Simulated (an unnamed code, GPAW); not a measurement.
# A 6-layer slab of W(110): converging a work function, part 2 of 3

How do cutoff, mesh, smearing and the dipole layer change the work function of a 6-layer slab of W(110)?

GPAW 26.7.0 and the unnamed code; unnamed-code plane waves; slab in vacuum with a dipole correction, relaxation (the session's first sound run).

So far, upper work function (eV): step 2 (relaxation) 4.83.

## Step 3: Plane waves, PBE

The work function is the vacuum plateau of the electrostatic potential less the Fermi level; a dipole layer lets the two faces have plateaus of their own.

This step: GPAW, PAW setups; slab in vacuum (GPAW 26.7.0).

File run.py:

```python
import json
import numpy as np
from ase import Atoms
from gpaw import GPAW, PW

slab = Atoms(
    ['W', 'W', 'W', 'W', 'W', 'W'],
    positions=[
        [0.00000, 0.00000, 9.00000],
        [2.23446, 0.00000, 11.23446],
        [0.00000, 0.00000, 13.46891],
        [2.23446, 0.00000, 15.72933],
        [0.00000, -0.00000, 18.00187],
        [2.23446, 0.00000, 20.19114]],
    cell=[[2.23446, -1.58, 0.0], [2.23446, 1.58, 0.0], [0.0, 0.0, 29.17229]],
    pbc=[True, True, False])

slab.calc = GPAW(mode=PW(400), xc='PBE', kpts={'size': (12, 12, 1), 'gamma': True},
                 occupations={'name': 'fermi-dirac', 'width': 0.1}, nbands='140%',
                 convergence={'density': 1e-05}, maxiter=200,
                 poissonsolver={'dipolelayer': 'xy'},
                 symmetry={'tolerance': 1e-3}, txt='slab.txt')
result = {}
energy = slab.get_potential_energy()
fermi = slab.calc.get_fermi_level()
v = slab.calc.get_electrostatic_potential().mean((0, 1)) - fermi
n = slab.calc.get_pseudo_density().mean((0, 1))
L = slab.cell[2, 2]
z = np.arange(len(v)) * L / len(v)
low, high = slab.positions[:, 2].min(), slab.positions[:, 2].max()
below, above = np.interp([low - 6.8, high + 6.8], z, v)
slopes = [np.interp(x, z, np.gradient(v, z)) for x in (low - 6.8, high + 6.8)]
eps = np.array([[slab.calc.get_eigenvalues(k, s) for k in range(len(slab.calc.get_ibz_k_points()))]
                for s in range(slab.calc.get_number_of_spins())]) - fermi
top, bottom = eps[eps < 0].max(), eps[eps > 0].min()
dipole = slab.get_dipole_moment()[2]
print(f'energy {energy:.4f} eV, Fermi level {fermi:.4f} eV, dipole {dipole:.5f} e A')
print(f'potential 6.8 A off the faces, from the Fermi level: lower {below:.4f} eV, upper {above:.4f} eV')
print(f'slope of the potential there: lower {slopes[0]:.5f}, upper {slopes[1]:.5f} eV/A')
print(f'nearest levels on the mesh: {top:.4f} and {bottom:.4f} eV')
print('magnetic moment', round(slab.get_magnetic_moment(), 3))
result.update(energy=energy, fermi=fermi, dipole=dipole, below=below, above=above, slopes=slopes, edges=[top, bottom],
              z=z.tolist(), v=v.tolist(), n=n.tolist(), positions=slab.positions.tolist(),
              forces=slab.get_forces(apply_constraint=False).tolist(), moments=slab.get_magnetic_moments().tolist())
json.dump(result, open('result.json', 'w'))
```

On the command line:

```bash
OMP_NUM_THREADS=1 OPENBLAS_NUM_THREADS=1 python run.py
```

Log:

```text
energy -66.5338 eV, Fermi level 4.2032 eV, dipole 0.00250 e A
potential 6.8 A off the faces, from the Fermi level: lower 4.8902 eV, upper 4.8301 eV
slope of the potential there: lower -0.00006, upper 0.00004 eV/A
nearest levels on the mesh: -0.0122 and 0.0027 eV
magnetic moment 0.0
```

Numbers from this step:

* dipole along the normal: 0.002497 e·Å
* levels nearest the Fermi level on the mesh: -0.01219, 0.002709 eV from the Fermi level
* upper work function: 4.830 eV
* lower work function: 4.890 eV

The electrostatic potential energy of an electron (without an applied field's), less the Fermi level, planar mean oscillates, so the rows of the table below give means over windows of 2.27 Å about each position, cut where the curve ends. Its maxima inside the range that stand out by 2 % of the span (Å: eV): 10.2: -2.80, 12.3: -2.95, 14.6: -2.56, 16.9: -2.54, 19.1: -3.23. Its minima: 9.0: -29.2, 11.2: -29.9, 13.5: -29.6, 15.8: -29.6, 18.0: -29.7, 20.2: -29.3.

Electrostatic potential energy of an electron (without an applied field's), less the Fermi level, planar mean against z; means over each step:

```
z (Å)  electrostatic potential energy of an electron (without an applied field's), less the Fermi level, planar mean (eV)
 1.14                                                                                                                4.89
 3.41                                                                                                                4.89
 5.68                                                                                                                4.82
 7.95                                                                                                               -6.40
10.22                                                                                                               -14.8
12.49                                                                                                               -15.0
14.76                                                                                                               -14.5
17.03                                                                                                               -14.5
19.30                                                                                                               -15.3
21.57                                                                                                               -1.86
23.84                                                                                                                4.80
26.11                                                                                                                4.83
28.38                                                                                                                4.83
```

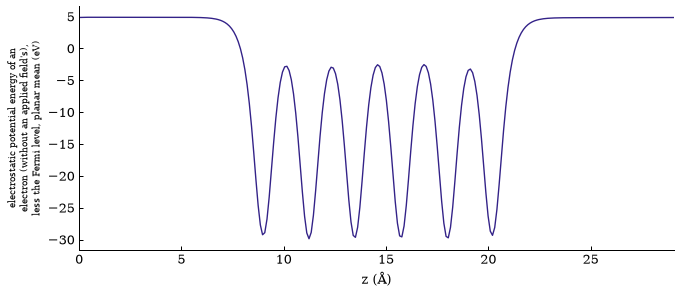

Electrostatic potential energy of an electron (without an applied field's), less the Fermi level, planar mean, plotted against z.

The pseudo valence density, planar mean oscillates, so the rows of the table below give means over windows of 2.16 Å about each position, cut where the curve ends. Its maxima inside the range that stand out by 2 % of the span (Å: e/Å³): 9.1: 1.81, 11.2: 1.85, 13.4: 1.82, 15.8: 1.84, 17.9: 1.82, 20.1: 1.79. Its minima: 10.2: 0.356, 12.3: 0.352, 14.7: 0.349, 16.9: 0.335, 19.0: 0.379.

Table of pseudo valence density, planar mean by z; means over each step:

```
z (Å)  pseudo valence density, planar mean (e/Å³)
 3.24                                      5.1e-6
 5.40                                     0.00107
 7.56                                       0.201
 9.72                                       0.883
11.88                                       0.887
14.04                                       0.886
16.20                                       0.889
18.36                                       0.908
20.52                                       0.837
22.68                                      0.0152
24.84                                      8.1e-5
```

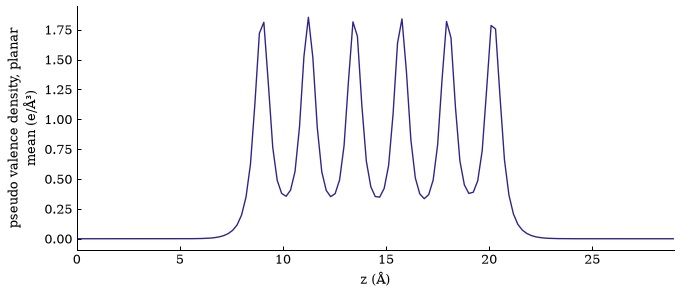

Pseudo valence density, planar mean, plotted against z.

Force by atom:

```
atom  x (eV/Å)  y (eV/Å)  z (eV/Å)   size
  W1     0.000     0.000     0.384  0.384
  W2     0.000     0.000    -0.681  0.681
  W3     0.000     0.000     0.315  0.315
  W4     0.000     0.000    -0.001  0.001
  W5     0.000     0.000    -0.002  0.002
  W6     0.000     0.000    -0.014  0.014
```

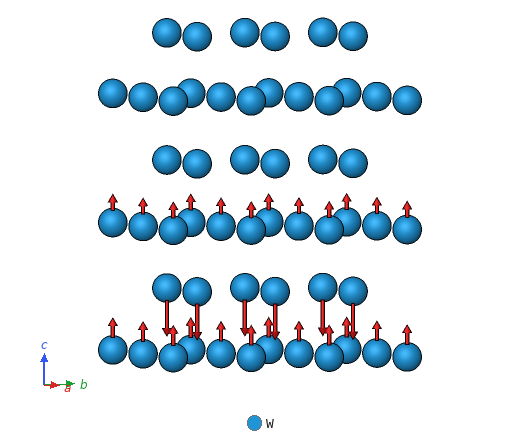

Force as arrows, the longest 0.681 eV/Å. 2×3×1 cells are drawn. Some periodic images of atoms are drawn too.

The potential is flat to 6.4e-5 eV/Å where it is read, so the vacuum is wide enough. The geometry is the other program's minimum; here the largest force on a free atom is 0.014 eV/Å.

## Step 4: Cutoff 200

The cutoff limits how sharply the smooth valence waves can vary, which tells mostly near the atoms.

run.py: that of step 3 with these lines changed.

```diff
@@ -17,3 +17,3 @@
 
-slab.calc = GPAW(mode=PW(400), xc='PBE', kpts={'size': (12, 12, 1), 'gamma': True},
+slab.calc = GPAW(mode=PW(200), xc='PBE', kpts={'size': (12, 12, 1), 'gamma': True},
                  occupations={'name': 'fermi-dirac', 'width': 0.1}, nbands='140%',
```

Log:

```text
energy -64.3511 eV, Fermi level 4.2187 eV, dipole 0.00247 e A
potential 6.8 A off the faces, from the Fermi level: lower 4.8998 eV, upper 4.8396 eV
slope of the potential there: lower -0.00069, upper 0.00056 eV/A
nearest levels on the mesh: -0.0122 and 0.0045 eV
magnetic moment 0.0
```

The run finished. A setting was moved off its sound value on purpose, so it serves as a test and not as the result.

The fault put into the input: a cutoff under that of the base run: the energy of the cell lies 2.2 eV from the base value (ecut = 200).

Side by side:

```
                quantity  this run  sound run  difference
upper work function (eV)    4.8396     4.8301     0.00950
lower work function (eV)    4.8998     4.8902     0.00960
```

## Step 5: Cutoff 300

The cutoff limits how sharply the smooth valence waves can vary, which tells mostly near the atoms.

run.py: that of step 4 with these lines changed.

```diff
@@ -17,3 +17,3 @@
 
-slab.calc = GPAW(mode=PW(200), xc='PBE', kpts={'size': (12, 12, 1), 'gamma': True},
+slab.calc = GPAW(mode=PW(300), xc='PBE', kpts={'size': (12, 12, 1), 'gamma': True},
                  occupations={'name': 'fermi-dirac', 'width': 0.1}, nbands='140%',
```

Log:

```text
energy -66.1056 eV, Fermi level 4.2066 eV, dipole 0.00251 e A
potential 6.8 A off the faces, from the Fermi level: lower 4.8940 eV, upper 4.8340 eV
slope of the potential there: lower -0.00015, upper 0.00013 eV/A
nearest levels on the mesh: -0.0133 and 0.0024 eV
magnetic moment 0.0
```

The run finished. A setting was moved off its sound value on purpose, so it serves as a test and not as the result.

The fault put into the input: a cutoff under that of the base run: the energy of the cell lies 0.43 eV from the base value (ecut = 300).

The two runs compared:

```
                quantity  this run  sound run  difference
upper work function (eV)    4.8340     4.8301     0.00382
lower work function (eV)    4.8940     4.8902     0.00377
```

## Step 6: Cutoff 700: ecut = 700

The cutoff limits how sharply the smooth valence waves can vary, which tells mostly near the atoms.

run.py: that of step 5 with these lines changed.

```diff
@@ -17,3 +17,3 @@
 
-slab.calc = GPAW(mode=PW(300), xc='PBE', kpts={'size': (12, 12, 1), 'gamma': True},
+slab.calc = GPAW(mode=PW(700), xc='PBE', kpts={'size': (12, 12, 1), 'gamma': True},
                  occupations={'name': 'fermi-dirac', 'width': 0.1}, nbands='140%',
```

Log:

```text
energy -66.6070 eV, Fermi level 4.2029 eV, dipole 0.00253 e A
potential 6.8 A off the faces, from the Fermi level: lower 4.8902 eV, upper 4.8297 eV
slope of the potential there: lower -0.00004, upper 0.00004 eV/A
nearest levels on the mesh: -0.0124 and 0.0028 eV
magnetic moment 0.0
```

Numbers from this step:

```yaml
dipole_along_the_normal: 0.002532 e·Å
levels_nearest_the_fermi_level_on_the_mesh: -0.01242, 0.002783 eV from the Fermi level
```

The electrostatic potential energy of an electron (without an applied field's), less the Fermi level, planar mean oscillates, so the rows of the table below give means over windows of 2.23 Å about each position, cut where the curve ends. Its maxima inside the range that stand out by 2 % of the span (Å: eV): 10.1: -2.75, 12.3: -2.95, 14.6: -2.56, 16.9: -2.54, 19.0: -3.32. Its minima: 9.1: -28.9, 11.3: -29.8, 13.5: -29.7, 15.8: -29.3, 18.0: -29.8, 20.2: -29.3.

Electrostatic potential energy of an electron (without an applied field's), less the Fermi level, planar mean against z; means over each step:

```
z (Å)  electrostatic potential energy of an electron (without an applied field's), less the Fermi level, planar mean (eV)
 1.11                                                                                                                4.89
 3.34                                                                                                                4.89
 5.57                                                                                                                4.84
 7.80                                                                                                               -4.20
10.03                                                                                                               -14.6
12.26                                                                                                               -14.7
14.49                                                                                                               -14.3
16.72                                                                                                               -14.2
18.95                                                                                                               -15.2
21.18                                                                                                               -7.21
23.41                                                                                                                4.75
25.64                                                                                                                4.83
27.87                                                                                                                4.83
```

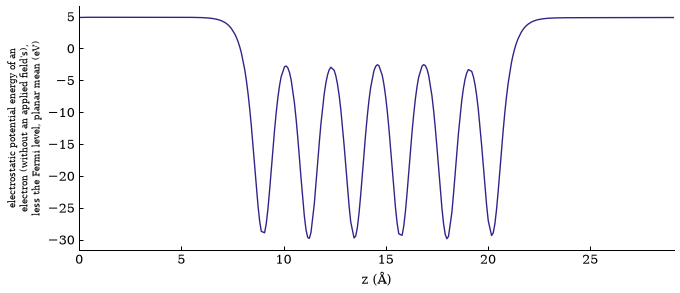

Electrostatic potential energy of an electron (without an applied field's), less the Fermi level, planar mean, plotted against z.

The pseudo valence density, planar mean oscillates, so the rows of the table below give means over windows of 2.27 Å about each position, cut where the curve ends. Its maxima inside the range that stand out by 2 % of the span (Å: e/Å³): 9.1: 1.81, 11.2: 1.83, 13.5: 1.85, 15.7: 1.86, 18.0: 1.85, 20.3: 1.83. Its minima: 10.0: 0.358, 12.3: 0.352, 14.6: 0.342, 16.9: 0.335, 19.1: 0.375.

The pseudo valence density, planar mean by z; means over each step:

```
z (Å)  pseudo valence density, planar mean (e/Å³)
 3.41                                      8.3e-6
 5.68                                     0.00225
 7.95                                       0.499
10.22                                       0.899
12.49                                       0.900
14.76                                       0.881
17.03                                       0.871
19.30                                       0.929
21.57                                       0.259
23.84                                     0.00103
26.11                                      3.8e-6
```

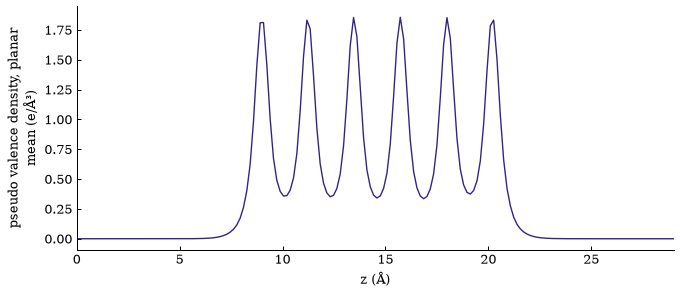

Pseudo valence density, planar mean against z.

Force by atom:

```
atom  x (eV/Å)  y (eV/Å)  z (eV/Å)   size
  W1     0.000     0.000     0.383  0.383
  W2     0.000     0.000    -0.682  0.682
  W3     0.000     0.000     0.315  0.315
  W4     0.000     0.000    -0.001  0.001
  W5     0.000     0.000    -0.002  0.002
  W6     0.000     0.000    -0.017  0.017
```

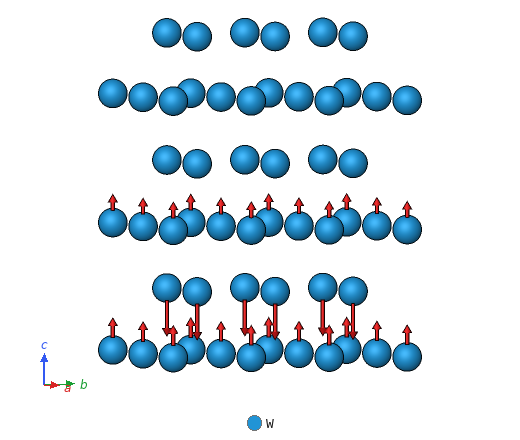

Force as arrows, the longest 0.682 eV/Å. 2×3×1 cells are drawn. Some periodic images of atoms are drawn too.

The upper face's work function is 4.830 eV, against 4.830 eV in the first plane-wave PBE run at this geometry.

## Step 7: K mesh 4×4

The mesh in the plane samples the bands: a metal's Fermi level needs it dense, and band edges must lie on it.

run.py: that of step 6 with these lines changed.

```diff
@@ -17,3 +17,3 @@
 
-slab.calc = GPAW(mode=PW(700), xc='PBE', kpts={'size': (12, 12, 1), 'gamma': True},
+slab.calc = GPAW(mode=PW(400), xc='PBE', kpts={'size': (4, 4, 1), 'gamma': True},
                  occupations={'name': 'fermi-dirac', 'width': 0.1}, nbands='140%',
```

Log:

```text
energy -66.2966 eV, Fermi level 4.3125 eV, dipole 0.00266 e A
potential 6.8 A off the faces, from the Fermi level: lower 4.6343 eV, upper 4.5700 eV
slope of the potential there: lower -0.00005, upper 0.00003 eV/A
nearest levels on the mesh: -0.0282 and 0.1389 eV
magnetic moment 0.0
```

The run finished with changed settings (kpts = [4, 4]); it serves as a test.

Side by side:

```
                quantity  this run  sound run  difference
upper work function (eV)    4.5700     4.8301      -0.260
lower work function (eV)    4.6343     4.8902      -0.256
```

The two runs differ clearly in the upper work function: 4.57 eV against 4.83 eV.

## Step 8: K mesh 7×7

The mesh in the plane samples the bands: a metal's Fermi level needs it dense, and band edges must lie on it.

run.py: that of step 7 with these lines changed.

```diff
@@ -17,3 +17,3 @@
 
-slab.calc = GPAW(mode=PW(400), xc='PBE', kpts={'size': (4, 4, 1), 'gamma': True},
+slab.calc = GPAW(mode=PW(400), xc='PBE', kpts={'size': (7, 7, 1), 'gamma': True},
                  occupations={'name': 'fermi-dirac', 'width': 0.1}, nbands='140%',
```

Log:

```text
energy -66.4518 eV, Fermi level 4.2216 eV, dipole 0.00225 e A
potential 6.8 A off the faces, from the Fermi level: lower 4.8963 eV, upper 4.8425 eV
slope of the potential there: lower -0.00006, upper 0.00004 eV/A
nearest levels on the mesh: -0.0165 and 0.0298 eV
magnetic moment 0.0
```

The run finished with changed settings (kpts = [7, 7]); it serves as a test.

Side by side:

```
                quantity  this run  sound run  difference
upper work function (eV)    4.8425     4.8301      0.0124
lower work function (eV)    4.8963     4.8902     0.00612
```

## Step 9: K mesh 18×18: kpts = [18, 18]

The mesh in the plane samples the bands: a metal's Fermi level needs it dense, and band edges must lie on it.

run.py: that of step 8 with these lines changed.

```diff
@@ -17,3 +17,3 @@
 
-slab.calc = GPAW(mode=PW(400), xc='PBE', kpts={'size': (7, 7, 1), 'gamma': True},
+slab.calc = GPAW(mode=PW(400), xc='PBE', kpts={'size': (18, 18, 1), 'gamma': True},
                  occupations={'name': 'fermi-dirac', 'width': 0.1}, nbands='140%',
```

Log:

```text
energy -66.5071 eV, Fermi level 4.2040 eV, dipole 0.00246 e A
potential 6.8 A off the faces, from the Fermi level: lower 4.9000 eV, upper 4.8410 eV
slope of the potential there: lower -0.00006, upper 0.00004 eV/A
nearest levels on the mesh: -0.0006 and 0.0087 eV
magnetic moment 0.0
```

This step gave:

| Property | Result |
| --- | --- |
| dipole along the normal | 0.002456 e·Å |
| levels nearest the Fermi level on the mesh | -5.54e-4, 0.008715 eV from the Fermi level |
| upper work function | 4.841 eV |
| lower work function | 4.900 eV |

The upper face's work function is 4.841 eV, against 4.830 eV in the first plane-wave PBE run at this geometry.

## Step 10: Scheme Marzari-Vanderbilt, smearing 0.2

Smearing changes the occupations near the Fermi level, and with them the level itself. Smearing helps the SCF of a metal converge, but it blurs occupations at band edges near the Fermi level.

run.py: that of step 9 with these lines changed.

```diff
@@ -17,4 +17,4 @@
 
-slab.calc = GPAW(mode=PW(400), xc='PBE', kpts={'size': (18, 18, 1), 'gamma': True},
-                 occupations={'name': 'fermi-dirac', 'width': 0.1}, nbands='140%',
+slab.calc = GPAW(mode=PW(400), xc='PBE', kpts={'size': (12, 12, 1), 'gamma': True},
+                 occupations={'name': 'marzari-vanderbilt', 'width': 0.2}, nbands='140%',
                  convergence={'density': 1e-05}, maxiter=200,
```

Log:

```text
energy -66.5379 eV, Fermi level 4.2052 eV, dipole 0.00262 e A
potential 6.8 A off the faces, from the Fermi level: lower 4.9006 eV, upper 4.8375 eV
slope of the potential there: lower -0.00007, upper 0.00004 eV/A
nearest levels on the mesh: -0.0027 and 0.0167 eV
magnetic moment 0.0
```

Numbers from this step:

```yaml
dipole_along_the_normal: 0.002616 e·Å
levels_nearest_the_fermi_level_on_the_mesh: -0.002708, 0.01675 eV from the Fermi level
upper_work_function: 4.838 eV
lower_work_function: 4.901 eV
```

The upper face's work function is 4.838 eV, against 4.830 eV in the first plane-wave PBE run at this geometry.

(Continued in part 3 of 3.)

[Logs are printed without paths, hosts, clocks, repeated set-up lines and the standing remarks that a program may print on its own settings, such as how far it seeks lower states.]

[Hosts, paths, dates, database ids (printed as entryN), source tags and the programs' standing remarks are cut or masked in the printed files.]
